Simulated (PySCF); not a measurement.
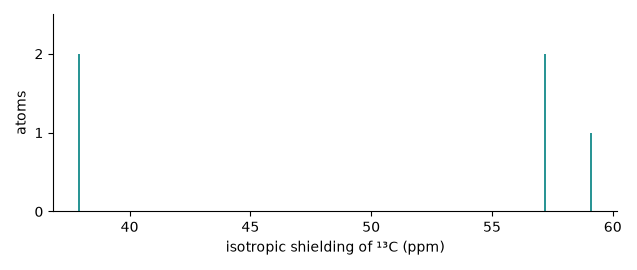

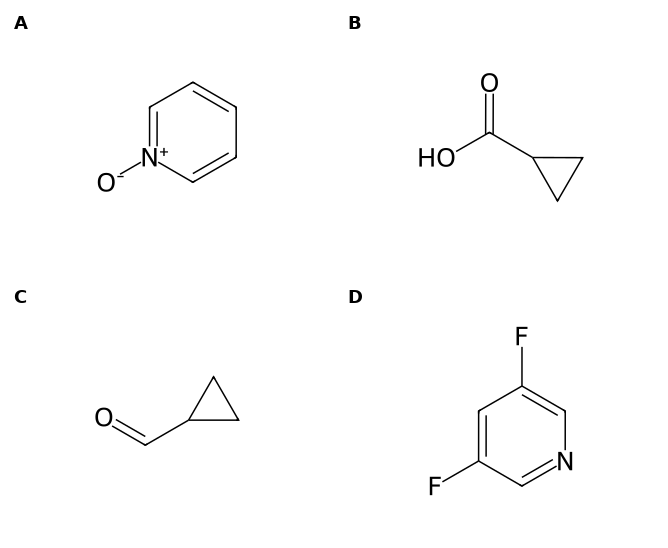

The sticks are computed shieldings of one of the molecules, for one fixed geometry (PBE0-D3(BJ)/def2-SVP) with near-equal lines merged to their mean. Low shielding means a high chemical shift. Method: GIAO HF/pcSseg-2 NMR shielding, non-relativistic, gas phase (PySCF 2.14.0).

Question: Which molecule gives this pattern?

Answer: A, `[O-][n+]1ccccc1`. Its 5 C atoms give lines at 37.9 (2 atoms), 57.2 (2 atoms), 59.1 ppm.

Cost: 4 timed runs behind this (HF/pcSseg-2 NMR shielding; inputs of 11 to 12 atoms) took 13 to 29 s of wall time each, on one thread (processor not recorded).
